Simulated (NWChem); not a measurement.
Energy and gradient calculation, with input and output: AlH$_{3}$ (part 1 of 2)

The run: energy and gradient calculation of AlH$_{3}$, SMILES [H][Al]([H])[H]. Method and program: B3LYP/6-31G*, RKS (NWChem 7.3.0).

The geometry comes from this level: GFN2-xTB.

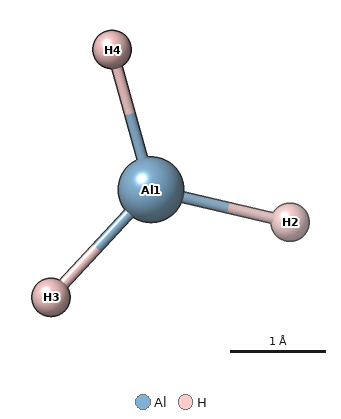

Figure 1. The structure as given in the input (ball-and-stick view, seen at a tilt; atoms are numbered from 1 in the order of the input). Sticks mark near contacts.

The input
```
start a
title "AlH3"
memory 2200 mb
geometry noautosym nocenter noautoz
 Al    -0.000010    -0.000020     0.000020
 H      1.552650    -0.030520     0.014610
 H     -0.749810     1.359840    -0.019120
 H     -0.802830    -1.329300     0.004480
end
basis spherical bse
 Al library 6-31G*
 H library 6-31G*
end
dft
 xc b3lyp
 mult 1
 grid xfine
 convergence energy 1e-08
 iterations 100
 mulliken
 print medium
end
task dft gradient
```

Run as:
```bash
nwchem a.nw > a.out
```

What the program printed
```
Northwest Computational Chemistry Package (NWChem) 7.3.0
             --------------------------------------------------------

           Job information
           ---------------

    nwchem branch   = 7.3.0
    use scalapack   = T
    input           = a.nw
    prefix          = a.
    data base       = ./a.db
    status          = startup
    nproc           =        1

           Memory information
           ------------------

    heap     =     72089596 doubles =      550.0 Mbytes
    stack    =     72089601 doubles =      550.0 Mbytes
    global   =    144179200 doubles =     1100.0 Mbytes (distinct from heap & stack)
    total    =    288358397 doubles =     2200.0 Mbytes
    verify   = yes
    hardfail = no

           Directory information
           ---------------------

  0 permanent = .
  0 scratch   = .

                                NWChem Input Module
                                -------------------

                                       AlH3
                                       ----

 Scaling coordinates for geometry "geometry" by  1.889725989
 (inverse scale =  0.529177249)

                             Geometry "geometry" -> ""
                             -------------------------

 Output coordinates in angstroms (scale by  1.889725989 to convert to a.u.)

  No.       Tag          Charge          X              Y              Z
 ---- ---------------- ---------- -------------- -------------- --------------
    1 Al                  13.0000    -0.00001000    -0.00002000     0.00002000
    2 H                    1.0000     1.55265000    -0.03052000     0.01461000
    3 H                    1.0000    -0.74981000     1.35984000    -0.01912000
    4 H                    1.0000    -0.80283000    -1.32930000     0.00448000

      Atomic Mass
      -----------

      Al                26.981540
      H                  1.007825

 Effective nuclear repulsion energy (a.u.)      13.8794606515

            Nuclear Dipole moment (a.u.)
            ----------------------------
        X                 Y               Z
 ---------------- ---------------- ----------------
    -0.0002267671    -0.0004535342     0.0004346370

            XYZ format geometry
            -------------------
     4
 geometry
 Al                   -0.00001000    -0.00002000     0.00002000
 H                     1.55265000    -0.03052000     0.01461000
 H                    -0.74981000     1.35984000    -0.01912000
 H                    -0.80283000    -1.32930000     0.00448000

 ==============================================================================
                                internuclear distances
 ------------------------------------------------------------------------------
       center one      |      center two      | atomic units |  angstroms
 ------------------------------------------------------------------------------
    2 H                |   1 Al               |     2.93480  |     1.55303
    3 H                |   1 Al               |     2.93473  |     1.55299
    4 H                |   1 Al               |     2.93457  |     1.55291
 ------------------------------------------------------------------------------
                         number of included internuclear distances:          3
 ==============================================================================

 ==============================================================================
                                 internuclear angles
 ------------------------------------------------------------------------------
        center 1       |       center 2       |       center 3       |  degrees
 ------------------------------------------------------------------------------
    2 H                |   1 Al               |   3 H                |   120.00
    2 H                |   1 Al               |   4 H                |   120.00
    3 H                |   1 Al               |   4 H                |   120.00
 ------------------------------------------------------------------------------
                            number of included internuclear angles:          3
 ==============================================================================

                      Basis "ao basis" -> "" (spherical)
                      -----
  [basis functions not shown]

 Summary of "ao basis" -> "" (spherical)
 ------------------------------------------------------------------------------
       Tag                 Description            Shells   Functions and Types
 ---------------- ------------------------------  ------  ---------------------
 Al                          6-31G*                  8       18   4s3p1d
 H                           6-31G*                  2        2   2s

                                 NWChem DFT Module
                                 -----------------

                                       AlH3

 Summary of "ao basis" -> "ao basis" (spherical)
 ------------------------------------------------------------------------------
       Tag                 Description            Shells   Functions and Types
 ---------------- ------------------------------  ------  ---------------------
 Al                          6-31G*                  8       18   4s3p1d
 H                           6-31G*                  2        2   2s

  Caching 1-el integrals
  itol2e modified to match energy
  convergence criterion.
  tol_rho modified to match energy
  convergence criterion.

            General Information
            -------------------
          SCF calculation type: DFT
          Wavefunction type:  closed shell.
          No. of atoms     :     4
          No. of electrons :    16
           Alpha electrons :     8
            Beta electrons :     8
          Charge           :     0
          Spin multiplicity:     1
          Use of symmetry is: off; symmetry adaption is: off
          Maximum number of iterations: 100
          AO basis - number of functions:    24
                     number of shells:    14
          Convergence on energy requested:  1.00D-08
          Convergence on density requested:  1.00D-05
          Convergence on gradient requested:  5.00D-04

              XC Information
              --------------
                         B3LYP Method XC Potential
                     Hartree-Fock (Exact) Exchange  0.200
                        Slater Exchange Functional  0.800 local
                    Becke 1988 Exchange Functional  0.720 non-local
              Lee-Yang-Parr Correlation Functional  0.810
                  VWN I RPA Correlation Functional  0.190 local

             Grid Information
             ----------------
          Grid used for XC integration:  xfine
          Radial quadrature: Mura-Knowles
          Angular quadrature: Lebedev.
          Tag              B.-S. Rad. Rad. Pts. Rad. Cut. Ang. Pts.
          ---              ---------- --------- --------- ---------
          Al                  1.25      125           8.0      1454
          H                   0.35      100           8.0      1202
          Grid pruning is: on
          Number of quadrature shells:   425
          Spatial weights used:  Erf1

          Convergence Information
          -----------------------
          Convergence aids based upon iterative change in
          total energy or number of iterations.
          Levelshifting, if invoked, occurs when the
          HOMO/LUMO gap drops below (HL_TOL):  1.00D-02
          DIIS, if invoked, will attempt to extrapolate
          using up to (NFOCK): 10 stored Fock matrices.

                    Damping( 0%)  Levelshifting(0.5)       DIIS
                  --------------- ------------------- ---------------
          dE  on:    start            ASAP                start
          dE off:    2 iters        100 iters           100 iters

      Screening Tolerance Information
      -------------------------------
          Density screening/tol_rho:  1.00D-11
          AO Gaussian exp screening on grid/accAOfunc:  18
          CD Gaussian exp screening on grid/accCDfunc:  20
          XC Gaussian exp screening on grid/accXCfunc:  20
          Schwarz screening/accCoul:  1.00D-09

      Superposition of Atomic Density Guess
      -------------------------------------

 Sum of atomic energies:        -243.35334830

      Non-variational initial energy
      ------------------------------

 Total energy =    -243.366951
 1-e energy   =    -365.504419
 2-e energy   =     108.258008
 HOMO         =      -0.366242
 LUMO         =      -0.023016

   Time after variat. SCF:      0.1

     ---------------------------------------------
      Total Density - Mulliken Population Analysis
     ---------------------------------------------

    Atom       Charge   Shell Charges
 -----------   ------   -------------------------------------------------------
    1 Al  13    12.50   2.00  2.00  5.97  0.92  0.95  0.28  0.27  0.09
    2 H    1     1.17   0.49  0.68
    3 H    1     1.17   0.49  0.68
    4 H    1     1.17   0.49  0.68
   Time prior to 1st pass:      0.1

 Grid_pts file          = ./a.gridpts.0
 Record size in doubles =  12289        No. of grid_pts per rec  =   3070
 Max. records in memory =    223        Max. recs in file   = *********

           Memory utilization after 1st SCF pass:
           Heap Space remaining (MW):       35.79            35792420
          Stack Space remaining (MW):       72.09            72089316

   convergence    iter        energy       DeltaE   RMS-Dens  Diis-err    time
 ---------------- ----- ----------------- --------- --------- ---------  ------
 d= 0,ls=0.0,diis     1   -244.1941221415 -2.58D+02  1.33D-02  3.89D-02     0.4
 d= 0,ls=0.0,diis     2   -244.2017132531 -7.59D-03  3.54D-03  1.34D-03     0.6
 d= 0,ls=0.0,diis     3   -244.2021116294 -3.98D-04  7.07D-04  1.23D-04     0.8
 d= 0,ls=0.0,diis     4   -244.2021395793 -2.79D-05  4.00D-05  4.76D-07     1.0
 d= 0,ls=0.0,diis     5   -244.2021397015 -1.22D-07  5.25D-06  9.37D-09     1.3
 d= 0,ls=0.0,diis     6   -244.2021397041 -2.52D-09  3.02D-07  3.94D-11     1.5

         Total DFT energy =     -244.202139704054
      One electron energy =     -366.243683457422
           Coulomb energy =      127.943045881507
    Exchange-Corr. energy =      -19.780962779594
 Nuclear repulsion energy =       13.879460651455

 Numeric. integr. density =       15.999999966953

     Total iterative time =      1.4s

                       DFT Final Molecular Orbital Analysis
                       ------------------------------------

 Vector    1  Occ=2.000000D+00  E=-5.603254D+01
              MO Center= -1.0D-05, -2.0D-05,  2.0D-05, r^2= 5.5D-03
   Bfn.  Coefficient  Atom+Function         Bfn.  Coefficient  Atom+Function
  ----- ------------  ---------------      ----- ------------  ---------------
     1      0.997231  1 Al s

 Vector    2  Occ=2.000000D+00  E=-4.134322D+00
              MO Center= -9.8D-06, -2.0D-05,  2.0D-05, r^2= 1.3D-01
   Bfn.  Coefficient  Atom+Function         Bfn.  Coefficient  Atom+Function
  ----- ------------  ---------------      ----- ------------  ---------------
     2      1.026595  1 Al s                  1     -0.262444  1 Al s
     6      0.025554  1 Al s

 Vector    3  Occ=2.000000D+00  E=-2.692033D+00
              MO Center= -1.0D-05, -2.0D-05,  2.0D-05, r^2= 1.3D-01
   Bfn.  Coefficient  Atom+Function         Bfn.  Coefficient  Atom+Function
  ----- ------------  ---------------      ----- ------------  ---------------
     5      0.992332  1 Al pz                 9      0.030968  1 Al pz

 Vector    4  Occ=2.000000D+00  E=-2.683355D+00
              MO Center= -2.7D-04, -1.4D-04,  1.9D-05, r^2= 1.3D-01
   Bfn.  Coefficient  Atom+Function         Bfn.  Coefficient  Atom+Function
  ----- ------------  ---------------      ----- ------------  ---------------
     4      0.964381  1 Al py                 3      0.232723  1 Al px
     8      0.032287  1 Al py

 Vector    5  Occ=2.000000D+00  E=-2.683355D+00
              MO Center=  2.5D-04,  9.6D-05,  2.1D-05, r^2= 1.3D-01
   Bfn.  Coefficient  Atom+Function         Bfn.  Coefficient  Atom+Function
  ----- ------------  ---------------      ----- ------------  ---------------
     3      0.964359  1 Al px                 4     -0.232644  1 Al py
     7      0.032285  1 Al px

 Vector    6  Occ=2.000000D+00  E=-4.264186D-01
              MO Center= -9.2D-05, -9.3D-05,  3.8D-06, r^2= 2.3D+00
   Bfn.  Coefficient  Atom+Function         Bfn.  Coefficient  Atom+Function
  ----- ------------  ---------------      ----- ------------  ---------------
     6      0.522637  1 Al s                  2     -0.250544  1 Al s
    19      0.155514  2 H  s                 21      0.155523  3 H  s
    23      0.155551  4 H  s                 10      0.133362  1 Al s
    20      0.130488  2 H  s                 22      0.130492  3 H  s
    24      0.130507  4 H  s                  1      0.051100  1 Al s
```

Time and hardware: the NWChem run behind this (4 atoms in its input) took 2.4 s of wall time on one thread of AMD EPYC 9R45 (Zen 5). The host was shared, so the time is rough.
